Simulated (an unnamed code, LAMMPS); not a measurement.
# Relaxing amorphous 25SiO2-75TiO2 (mol %) (96 atoms), part 2 of 4

Wanted: the relaxed structure of amorphous 25SiO2-75TiO2 (mol %) (96 atoms) and its electronic structure.

unnamed code; Kohn-Sham DFT, PBE, PAW (set soft_2), plane waves.

The cell: 8 Si, 24 Ti and 64 O. The quench rate of 50 K/ps far exceeds what a furnace or splat quench reaches. The network of bonds at the start is that of the classical potential that made the cell. Only the Γ point is sampled in the main run, in a cell whose shortest periodic width is 11 Å.

So far. Step 3 (Single point at the start): Neighbours are counted within 2.64 Å (O-Ti), 2.08 Å (O-Si).

## Step 4: Cell and atoms relaxed

The cell is relaxed with the atoms, since the starting lattice needn't suit this functional.

input.yaml reads:

```yaml
crystal:
  lattice:
    - [10.799, 0.0, 0.0]
    - [0.0, 10.799, 0.0]
    - [0.0, 0.0, 10.799]
  atoms:
    [... the 96 atom lines of step 3 ...]
kpoints:
  mp_grid: { grid: [1, 1, 1] }
hamiltonian:
  xc: pbe
scf:
  occupations: { method: fermi_dirac, width: 0.025 }
output:
  forces: true
relax:
  f_tol: 0.04
  max_steps: 250
  cell: {}
```

The run is started by

```
$ dft run input.yaml --threads 4 --pin off --max-ram 8192MiB --backend cpu --events-out ev --progress --plain --runs-dir out
```

Numbers of over 12 decimals in the logs are rounded to 6 here.

The program printed:

```text
[...]
Crystal: 96 atoms, lattice volume = 1259.362 Å³
Basis set: ecut = 420 eV, 24573 PW (Γ), exchange–correlation on 150×150×150 points (8 copies of the dense FFT grid, shifted against one another)
Bands: 448, of which v1, the nominal top of the filled ones, is band 352 counted from 1 (351 counted from 0)
Symmetry: 1 space group operations
[...]
k-points: 1
[...]
SCF iter   1: F=—  HF=-101507.754663 eV  |F-HF|=—  |Δ(HF+E_count)|=         —  Δρ=4.26e-3  dr2=3.10e-1  ethr=1.77e-3  ⟨swp⟩=6.0  Hψ=1729  notcnv=0  defer=54
[...]
SCF iter  12: F=-101507.721751 eV  HF=-101507.721751 eV  |F-HF|=5.24e-10  |Δ(HF+E_count)|=   7.48e-8  Δρ=1.62e-6  dr2=4.17e-8  ethr=1.42e-11  ⟨swp⟩=3.0  Hψ=1156  notcnv=0
SCF 1 converged in 12 iterations: F = -101507.721751 eV  dr2 = 4.17e-8
[...]
relax step   1: F+E_penalty+E_count = -101507.72175110 eV  Δ(F+E_penalty+E_count) = +0.000e0 eV  max|allowed force component| = 2.360e0 eV/Å  Δτ_max = 0.0000 Å  P = +10.504 GPa  Ω = 1259.362 Å³  (12 SCF iters, dr2 threshold 1.00e-7 eV, accepted)
[... from here on, the SCF cycles and remarks between the steps are left out ...]
relax step   2: F+E_penalty+E_count = -101511.29554534 eV  Δ(F+E_penalty+E_count) = -3.574e0 eV  max|allowed force component| = 1.556e0 eV/Å  Δτ_max = 0.1734 Å  P = +3.081 GPa  Ω = 1317.242 Å³  energy of the carried Pulay correction = -2.086e-1 eV  (10 SCF iters, dr2 threshold 9.60e-6 eV, accepted)
relax step   3: F+E_penalty+E_count = -101512.47114550 eV  Δ(F+E_penalty+E_count) = -1.176e0 eV  max|allowed force component| = 5.294e-1 eV/Å  Δτ_max = 0.2000 Å  P = +0.560 GPa  Ω = 1332.812 Å³  energy of the carried Pulay correction = -2.632e-1 eV  (10 SCF iters, dr2 threshold 9.60e-6 eV, accepted)
relax step   4: F+E_penalty+E_count = -101512.61585000 eV  Δ(F+E_penalty+E_count) = -1.447e-1 eV  max|allowed force component| = 6.481e-1 eV/Å  Δτ_max = 0.2000 Å  P = -0.147 GPa  Ω = 1340.119 Å³  energy of the carried Pulay correction = -2.885e-1 eV  (9 SCF iters, dr2 threshold 9.60e-6 eV, accepted)
relax step   5: F+E_penalty+E_count = -101512.70698177 eV  Δ(F+E_penalty+E_count) = -9.113e-2 eV  max|allowed force component| = 2.414e-1 eV/Å  Δτ_max = 0.2000 Å  P = +0.071 GPa  Ω = 1334.486 Å³  energy of the carried Pulay correction = -2.690e-1 eV  (9 SCF iters, dr2 threshold 9.60e-6 eV, accepted)
relax step   6: F+E_penalty+E_count = -101512.74249926 eV  Δ(F+E_penalty+E_count) = -3.552e-2 eV  max|allowed force component| = 1.515e-1 eV/Å  Δτ_max = 0.0452 Å  P = -0.005 GPa  Ω = 1335.874 Å³  energy of the carried Pulay correction = -2.738e-1 eV  (8 SCF iters, dr2 threshold 3.64e-6 eV, accepted)
relax step   7: F+E_penalty+E_count = -101512.80968540 eV  Δ(F+E_penalty+E_count) = -6.719e-2 eV  max|allowed force component| = 2.372e-1 eV/Å  Δτ_max = 0.2000 Å  P = +0.018 GPa  Ω = 1332.246 Å³  energy of the carried Pulay correction = -2.612e-1 eV  (10 SCF iters, dr2 threshold 1.43e-6 eV, accepted)
relax step   8: F+E_penalty+E_count = -101512.82021620 eV  Δ(F+E_penalty+E_count) = -1.053e-2 eV  max|allowed force component| = 3.629e-1 eV/Å  Δτ_max = 0.1794 Å  P = -0.205 GPa  Ω = 1329.248 Å³  energy of the carried Pulay correction = -2.507e-1 eV  (9 SCF iters, dr2 threshold 3.52e-6 eV, accepted)
relax step   9: F+E_penalty+E_count = -101512.82854094 eV  Δ(F+E_penalty+E_count) = -8.325e-3 eV  max|allowed force component| = 3.705e-1 eV/Å  Δτ_max = 0.2000 Å  P = -0.013 GPa  Ω = 1326.918 Å³  energy of the carried Pulay correction = -2.426e-1 eV  (9 SCF iters, dr2 threshold 8.23e-6 eV, accepted)
relax step  10: F+E_penalty+E_count = -101512.80414880 eV  Δ(F+E_penalty+E_count) = +2.439e-2 eV  max|allowed force component| = 2.799e-1 eV/Å  Δτ_max = 0.2000 Å  P = +0.130 GPa  Ω = 1324.954 Å³  energy of the carried Pulay correction = -2.357e-1 eV  (9 SCF iters, dr2 threshold 8.58e-6 eV, rejected (line search))
relax step  11: F+E_penalty+E_count = -101512.89299362 eV  Δ(F+E_penalty+E_count) = -6.445e-2 eV  max|allowed force component| = 1.872e-1 eV/Å  Δτ_max = 0.1000 Å  P = -0.012 GPa  Ω = 1327.956 Å³  energy of the carried Pulay correction = -2.462e-1 eV  (16 SCF iters, accepted)
relax step  12: F+E_penalty+E_count = -101512.88706021 eV  Δ(F+E_penalty+E_count) = +5.933e-3 eV  max|allowed force component| = 1.293e-1 eV/Å  Δτ_max = 0.1000 Å  P = -0.050 GPa  Ω = 1329.900 Å³  energy of the carried Pulay correction = -2.530e-1 eV  (9 SCF iters, dr2 threshold 2.19e-6 eV, accepted)
relax step  13: F+E_penalty+E_count = -101512.89874671 eV  Δ(F+E_penalty+E_count) = -1.169e-2 eV  max|allowed force component| = 9.834e-2 eV/Å  Δτ_max = 0.0497 Å  P = +0.052 GPa  Ω = 1328.046 Å³  energy of the carried Pulay correction = -2.465e-1 eV  (9 SCF iters, dr2 threshold 1.05e-6 eV, accepted)
[...]
relax step  20: F+E_penalty+E_count = -101512.91782555 eV  Δ(F+E_penalty+E_count) = -1.961e-3 eV  max|allowed force component| = 1.200e-1 eV/Å  Δτ_max = 0.1112 Å  P = -0.058 GPa  Ω = 1329.023 Å³  energy of the carried Pulay correction = -2.499e-1 eV  (10 SCF iters, dr2 threshold 2.78e-7 eV, accepted)
relax step  21: F+E_penalty+E_count = -101512.91959211 eV  Δ(F+E_penalty+E_count) = -1.767e-3 eV  max|allowed force component| = 3.667e-2 eV/Å  Δτ_max = 0.0434 Å  P = -0.001 GPa  Ω = 1328.994 Å³  energy of the carried Pulay correction = -2.498e-1 eV  (8 SCF iters, dr2 threshold 9.00e-7 eV, accepted)
relax step  22: F+E_penalty+E_count = -101513.39916581 eV  Δ(F+E_penalty+E_count) = -4.796e-1 eV  max|allowed force component| = 3.730e-2 eV/Å  Δτ_max = 0.0000 Å  P = +0.590 GPa  Ω = 1328.994 Å³  stress off target by 1.07e0 GPa  SCF on the basis re-selected at this cell (its energy is not comparable with the rows above)  (11 SCF iters)
relax step  23: F+E_penalty+E_count = -101513.13998920 eV  Δ(F+E_penalty+E_count) = +2.592e-1 eV  max|allowed force component| = 5.583e-1 eV/Å  Δτ_max = 0.2000 Å  P = -0.537 GPa  Ω = 1363.528 Å³  energy of the carried Pulay correction = -1.362e-1 eV  (11 SCF iters, dr2 threshold 2.89e-6 eV, rejected (line search))
relax step  24: F+E_penalty+E_count = -101513.38009708 eV  Δ(F+E_penalty+E_count) = +1.907e-2 eV  max|allowed force component| = 1.643e-1 eV/Å  Δτ_max = 0.0471 Å  P = -0.174 GPa  Ω = 1345.049 Å³  energy of the carried Pulay correction = -5.958e-2 eV  (16 SCF iters, accepted)
relax step  25: F+E_penalty+E_count = -101513.40017945 eV  Δ(F+E_penalty+E_count) = -2.008e-2 eV  max|allowed force component| = 1.254e-1 eV/Å  Δτ_max = 0.0806 Å  P = +0.050 GPa  Ω = 1342.787 Å³  energy of the carried Pulay correction = -5.086e-2 eV  (9 SCF iters, dr2 threshold 1.69e-6 eV, accepted)
relax step  26: F+E_penalty+E_count = -101513.40206486 eV  Δ(F+E_penalty+E_count) = -1.885e-3 eV  max|allowed force component| = 9.343e-2 eV/Å  Δτ_max = 0.0222 Å  P = +0.019 GPa  Ω = 1343.506 Å³  energy of the carried Pulay correction = -5.363e-2 eV  (8 SCF iters, dr2 threshold 9.82e-7 eV, accepted)
relax step  27: F+E_penalty+E_count = -101513.37928244 eV  Δ(F+E_penalty+E_count) = +2.278e-2 eV  max|allowed force component| = 1.773e-1 eV/Å  Δτ_max = 0.1684 Å  P = +0.036 GPa  Ω = 1343.455 Å³  energy of the carried Pulay correction = -5.347e-2 eV  (11 SCF iters, dr2 threshold 5.46e-7 eV, rejected (line search))
relax step  28: F+E_penalty+E_count = -101513.40473636 eV  Δ(F+E_penalty+E_count) = -2.671e-3 eV  max|allowed force component| = 2.994e-2 eV/Å  Δτ_max = 0.0368 Å  P = +0.014 GPa  Ω = 1343.570 Å³  energy of the carried Pulay correction = -5.386e-2 eV  (15 SCF iters, accepted)
relax step  29: F+E_penalty+E_count = -101513.46368284 eV  Δ(F+E_penalty+E_count) = -5.895e-2 eV  max|allowed force component| = 2.992e-2 eV/Å  Δτ_max = 0.0000 Å  P = +0.034 GPa  Ω = 1343.570 Å³  stress off target by 1.02e-1 GPa  SCF on the basis re-selected at this cell (its energy is not comparable with the rows above)  (8 SCF iters)
relax step  30: F+E_penalty+E_count = -101513.46402148 eV  Δ(F+E_penalty+E_count) = -3.386e-4 eV  max|allowed force component| = 8.685e-2 eV/Å  Δτ_max = 0.0762 Å  P = +0.017 GPa  Ω = 1343.434 Å³  energy of the carried Pulay correction = +5.047e-4 eV  (12 SCF iters, dr2 threshold 2.59e-8 eV, rejected (line search))
relax step  31: F+E_penalty+E_count = -101513.46343920 eV  Δ(F+E_penalty+E_count) = +2.436e-4 eV  max|allowed force component| = 1.354e-2 eV/Å  Δτ_max = 0.0372 Å  P = -0.012 GPa  Ω = 1344.191 Å³  energy of the carried Pulay correction = -2.178e-3 eV  (14 SCF iters, accepted)
relax step  32: F+E_penalty+E_count = -101513.46360106 eV  Δ(F+E_penalty+E_count) = -1.619e-4 eV  max|allowed force component| = 1.348e-2 eV/Å  Δτ_max = 0.0000 Å  P = -0.012 GPa  Ω = 1344.191 Å³  stress off target by 2.23e-2 GPa  SCF on the basis re-selected at this cell (its energy is not comparable with the rows above)  (6 SCF iters)
[...]
SCF converged after 6 iterations
Free energy (F): -101513.463601 eV
[...]
Internal energy: -101513.463601 eV  (E = F + TS)
E sigma→0 (E₀):  -101513.463601 eV
Fermi energy:    5.392061 eV
[...]
--- Forces (eV/Å), atoms counted from 1 ---
  atom   1  Si    -0.00111495     0.00582863     0.00245958
  atom   2  Si    -0.00830160    -0.00014598    -0.00546305
  atom   3  Si    -0.00157083     0.00390869     0.00888578
  atom   4  Si     0.00192730    -0.00829787     0.00107137
  atom   5  Si    -0.00973943     0.00087244     0.00535923
  atom   6  Si     0.00265320     0.00617166    -0.00524867
  atom   7  Si     0.00771033     0.00457446    -0.00081713
  atom   8  Si    -0.00550809     0.00117696     0.00003903
  atom   9  Ti     0.00134952     0.00218416     0.00314332
  atom  10  Ti     0.00634062    -0.00810943     0.00296277
  atom  11  Ti     0.00623130    -0.00368293     0.00337539
  atom  12  Ti     0.00198756    -0.00369891     0.00544268
  atom  13  Ti    -0.00092722     0.00285409    -0.00546913
  atom  14  Ti     0.00678342    -0.00228300     0.00709741
[...]
atom  95  O     -0.00166704     0.00125348     0.00269678
  atom  96  O     -0.01118067    -0.00205741     0.00572554
  max |Σ_I F_I| component: 1.63e-5 eV/Å
--- Stress (GPa, compression-positive) ---
       -0.012697      -0.004330      -0.007978
       -0.004331      -0.009007      -0.001933
       -0.007978      -0.001933      -0.012953
  P = ⅓ Tr σ = -0.0116 GPa (-0.116 kbar)
--- Relaxed structure (29 steps of the walk, 23 accepted, 3 SCFs on fresh bases) ---
  F+E_penalty+E_count = -101513.46360106 eV   max|allowed force component| = 1.348e-2 eV/Å   (the final SCF, on the basis selected at the relaxed cell)
  cell:  # Å, volume = 1344.1907 Å³
    - [10.873915, -0.284015, -0.244508]
    - [-0.284015, 11.385214, -0.085985]
    - [-0.244508, -0.085985, 10.870925]
  atoms:
    - { symbol: Si, position: [0.231891, 0.098636, 0.283146] }
    - { symbol: Si, position: [0.622612, 0.369200, 0.455961] }
    - { symbol: Si, position: [0.900646, 0.387460, 0.406770] }
    - { symbol: Si, position: [0.539759, 0.392501, 0.710349] }
[...]
- { symbol: O, position: [0.372783, 0.129776, 0.654858] }
```

Wall time 12 min (4 threads of Arm Neoverse V1, shared host); peak memory 1.9 GiB.

Step by step (22 of 32):

```csv
step,energy less that of the first step (eV),largest force component (eV/Å),pressure (GPa),volume (Å³)
1,0.0000,2.3597,10.50,1259.36
2,-3.5738,1.5559,3.08,1317.24
4,-4.8941,0.6481,-0.15,1340.12
5,-4.9852,0.2414,0.07,1334.49
7,-5.0879,0.2372,0.02,1332.25
8,-5.0985,0.3629,-0.20,1329.25
10,-5.0824,0.2799,0.13,1324.95
11,-5.1712,0.1872,-0.01,1327.96
13,-5.1770,0.0983,0.05,1328.05
14,-5.1679,0.1699,-0.11,1330.66
16,-5.1803,0.1259,-0.07,1330.06
17,-5.1768,0.2352,-0.19,1330.83
19,-5.1941,0.0667,0.00,1329.13
20,-5.1961,0.1200,-0.06,1329.02
22*,-5.6774,0.0373,0.59,1328.99
23,-5.4182,0.5583,-0.54,1363.53
25,-5.6784,0.1254,0.05,1342.79
26,-5.6803,0.0934,0.02,1343.51
28,-5.6830,0.0299,0.01,1343.57
29*,-5.7419,0.0299,0.03,1343.57
31,-5.7417,0.0135,-0.01,1344.19
32*,-5.7418,0.0135,-0.01,1344.19
```

Relaxation steps marked * repeat the geometry before them on a plane-wave basis chosen anew for their cell, so energy and pressure can jump there. Other such steps can lie between the rows shown. Relaxation steps 10, 14, 17, 23, 27, 30 were tried and not accepted.

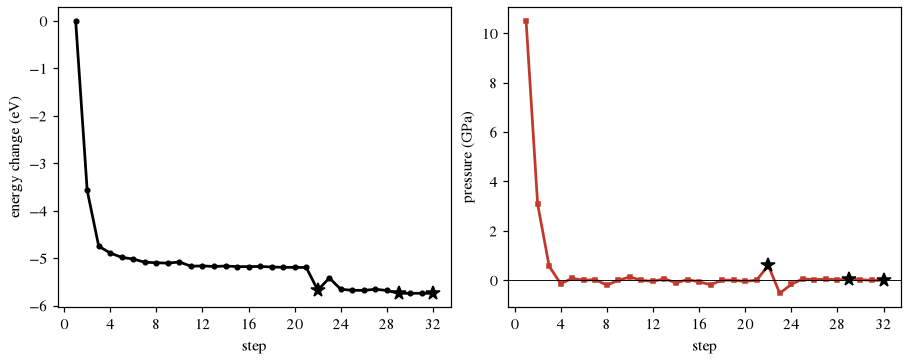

Energy and pressure along the relaxation. Stars mark steps on a basis chosen anew.

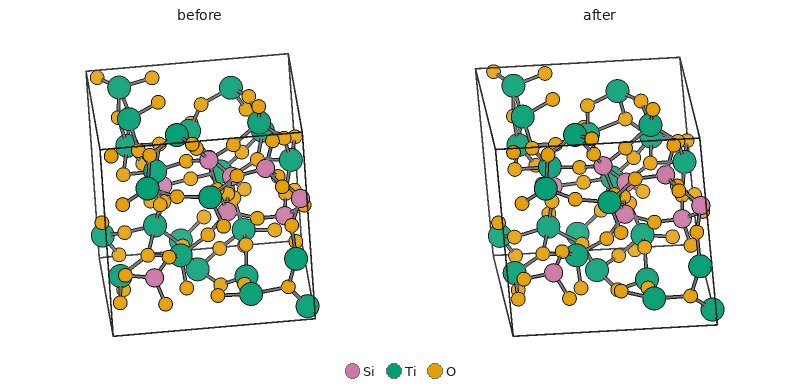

Before and after, at one scale. Bonds to atoms that aren't drawn are left out.

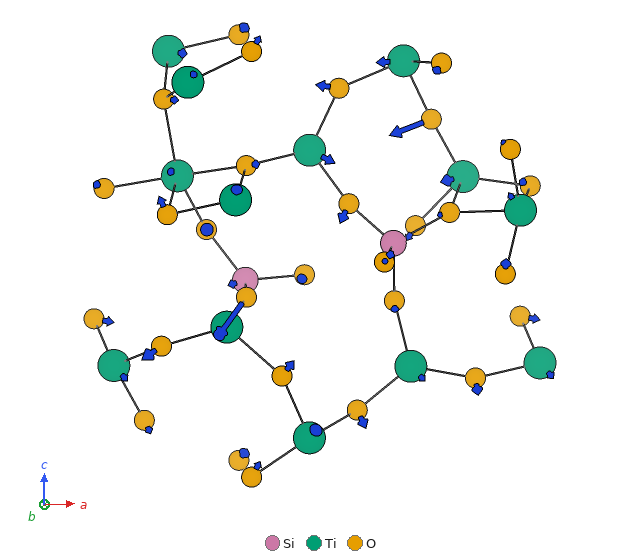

Displacements in the relaxation, exaggerated, measured against the changing cell; the longest in the cell stands for 1.09 Å. Drawn is a slice 4 Å thick, seen along the normal of the ac plane. Bonds to atoms that aren't drawn are left out.

| cell as run | before | after | change |
| --- | --- | --- | --- |
| a (Å) | 10.799 | 10.880 | +0.8 % |
| b (Å) | 10.799 | 11.389 | +5.5 % |
| c (Å) | 10.799 | 10.874 | +0.7 % |
| α (°) | 90.00 | 90.85 | +0.9 % |
| β (°) | 90.00 | 92.56 | +2.8 % |
| γ (°) | 90.00 | 92.91 | +3.2 % |
| volume (Å³/atom) | 13.12 | 14.00 | +6.7 % |

The atoms that moved most (Å, as changes of fractional coordinates times the final cell):

| atom | dx | dy | dz | length |
| --- | --- | --- | --- | --- |
| O53 | -0.519 | 0.512 | -0.812 | 1.091 |
| O51 | -0.031 | 0.647 | 0.672 | 0.934 |
| O66 | -0.752 | -0.145 | -0.271 | 0.813 |
| O91 | -0.153 | 0.746 | -0.070 | 0.765 |
| O87 | -0.220 | 0.546 | 0.190 | 0.619 |
| O43 | -0.113 | -0.410 | 0.252 | 0.494 |
| O35 | 0.178 | -0.034 | 0.441 | 0.477 |
| O90 | 0.214 | 0.224 | 0.327 | 0.451 |

The relaxation changed the energy by -59.8 meV/atom, and atoms moved by 0.33 Å r.m.s., 1.1 Å at most.

## Step 5: Distances and neighbours after relaxation

Bonds before and after, by the cutoffs listed below:

```
pair  bonds before  bonds after  mean before (Å)  mean after (Å)  spread before (Å)  spread after (Å)
O-Ti           108          111            1.861           1.902              0.154             0.134
O-Si            32           32            1.609           1.636              0.029             0.016
```

Density 2.96 g/cm³, 14.00 Å³ an atom.

Pair distribution functions g(r), in bins of 0.2 Å:

```
r (Å)  total   O-O  O-Ti   O-Si  Ti-Ti  Ti-Si  Si-Si
 1.60   1.40  0.00  0.00  12.60   0.00   0.00   0.00
 1.80   2.73  0.00  8.16   0.00   0.00   0.00   0.00
 2.00   0.68  0.00  2.03   0.00   0.00   0.00   0.00
 2.20   0.15  0.00  0.45   0.00   0.00   0.00   0.00
 2.40   0.18  0.30  0.12   0.00   0.00   0.00   0.00
 2.60   0.85  1.84  0.10   0.00   0.00   0.00   0.00
 2.80   1.25  2.75  0.09   0.00   0.00   0.00   0.00
 3.00   1.24  2.33  0.23   0.24   0.81   0.00   7.37
 3.20   0.82  0.93  0.34   0.52   2.16   1.90   3.26
 3.40   0.93  0.77  0.63   0.88   2.09   3.65   0.00
 3.60   0.89  0.64  0.81   1.53   2.60   0.00   0.00
 3.80   0.90  0.82  0.93   0.87   1.31   0.95   0.00
 4.00   1.06  0.67  1.47   1.81   0.58   0.53   1.08
 4.20   1.23  0.71  1.74   2.26   0.74   0.61   1.85
 4.40   1.17  0.69  1.79   1.56   0.77   1.15   0.00
 4.60   1.09  0.79  1.65   0.64   0.52   1.73   2.34
 4.80   1.12  1.11  1.23   0.90   1.13   0.96   0.00
 5.00   0.91  1.14  0.63   0.62   1.18   1.11   1.35
 5.20   0.99  1.31  0.57   0.58   1.17   1.66   1.23
```

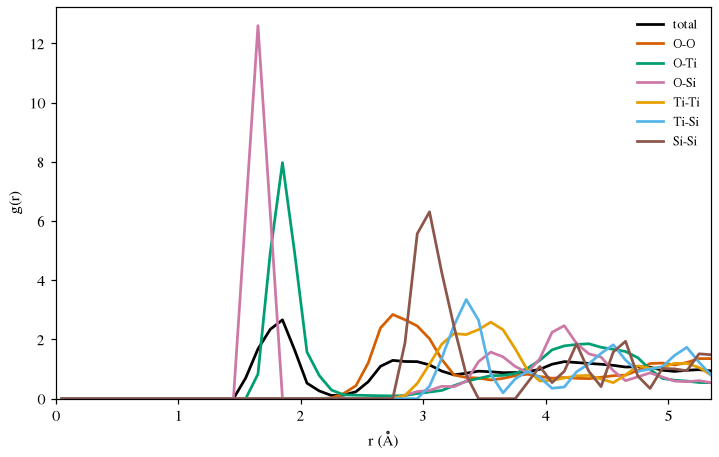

Pair distribution functions, lightly smoothed.

Bonds by pair of elements; cutoffs follow the first minimum of g(r), held within bounds set by covalent radii, and pairs that aren't listed don't count as bonded:

```csv
pair A-B,cutoff (Å),bonds,mean length (Å),spread (Å),shortest (Å),B about A,A about B
O-Ti,2.64,111,1.90,0.134,1.75,1.73,4.62
O-Si,2.08,32,1.64,0.016,1.61,0.5,4
```

How many atoms have how many bonded neighbours:

```
element  mean   2   3   4   5  6
      O  2.23  49  15   0   0  0
     Si     4   0   0   8   0  0
     Ti  4.62   0   0  10  13  1
```

Bond angles, per cent of each kind in bins of 5°:

| angle (°) | O-Ti-O | Ti-O-Ti | O-Si-O | Si-O-Ti |
| --- | --- | --- | --- | --- |
| 70–75 | 2.4 | 0.0 | 0.0 | 0.0 |
| 75–80 | 7.3 | 0.0 | 0.0 | 0.0 |
| 80–85 | 4.9 | 0.0 | 0.0 | 0.0 |
| 85–90 | 5.9 | 0.0 | 0.0 | 0.0 |
| 90–95 | 7.3 | 1.5 | 0.0 | 0.0 |
| 95–100 | 8.8 | 7.7 | 0.0 | 0.0 |
| 100–105 | 13.7 | 12.3 | 4.2 | 0.0 |
| 105–110 | 16.6 | 6.2 | 56.2 | 4.3 |
| 110–115 | 12.7 | 6.2 | 35.4 | 0.0 |
| 115–120 | 2.9 | 0.0 | 4.2 | 4.3 |
| 120–125 | 1.5 | 12.3 | 0.0 | 0.0 |
| 125–130 | 1.9 | 12.3 | 0.0 | 4.3 |
| 130–135 | 2.4 | 4.6 | 0.0 | 8.7 |
| 135–140 | 2.9 | 6.2 | 0.0 | 17.4 |
| 140–145 | 0.0 | 4.6 | 0.0 | 8.7 |
| 145–150 | 1.9 | 7.7 | 0.0 | 21.7 |
| 150–155 | 1.5 | 1.5 | 0.0 | 8.7 |
| 155–160 | 2.4 | 4.6 | 0.0 | 4.3 |
| 160–165 | 1.0 | 3.1 | 0.0 | 8.7 |
| 165–170 | 0.5 | 4.6 | 0.0 | 4.3 |
| 170–175 | 1.0 | 4.6 | 0.0 | 4.3 |
| 175–180 | 0.5 | 0.0 | 0.0 | 0.0 |

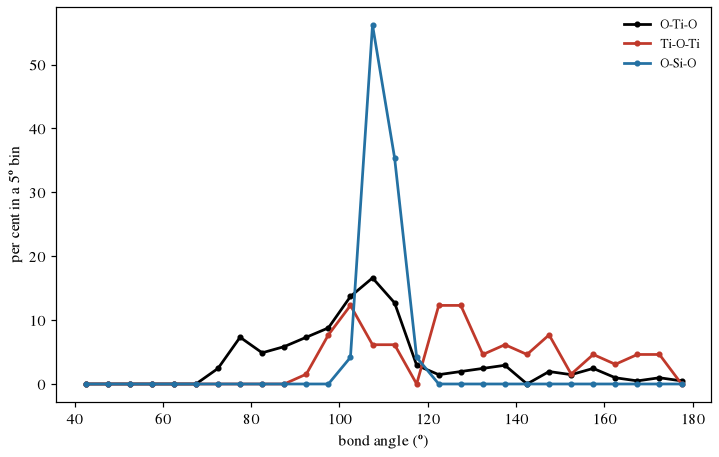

Distributions of the most common bond angles.

Bond angles (no mean is given where the spread exceeds 20°):

```
  angle  count  mean (°)  spread (°)
 O-Ti-O    205         -           -
Ti-O-Ti     65         -           -
 O-Si-O     48       110         3.1
Si-O-Ti     23       144        15.2
Si-O-Si      6       143        17.3
```

Bond length by coordination (bonds to H left out):

```
element  coordination  atoms  mean bond length (Å)
      O             2     49                  1.77
      O             3     15                  1.99
     Ti             4     10                  1.83
     Ti             5     13                  1.94
     Ti             6      1                  2.00
```

Rings of the network by King's shortest-path rule, up to 12 atoms, one path for each pair of neighbours; H, halogens, alkali and alkaline-earth atoms are left out, and the last column divides by all other atoms, bonded or not:

```csv
ring size (atoms),rings,per network atom
4,9,0.094
6,8,0.083
8,24,0.25
10,42,0.438
12,38,0.396
```

By these cutoffs 77 % of O atoms have 2, all Si atoms have 4 and 54 % of Ti atoms have 5 bonded neighbours. Rings of 10 atoms are the most common (35 % of those counted); sizes run from 4 to 12, where the search stops.

(Continued in part 3 of 4.)

[Logs are printed without paths, hosts, clocks, repeated set-up lines and the standing remarks that a program may print on its own settings, such as how far it seeks lower states.]

[Hosts, paths, dates, database ids (printed as entryN), source tags and the programs' standing remarks are cut or masked in the printed files.]
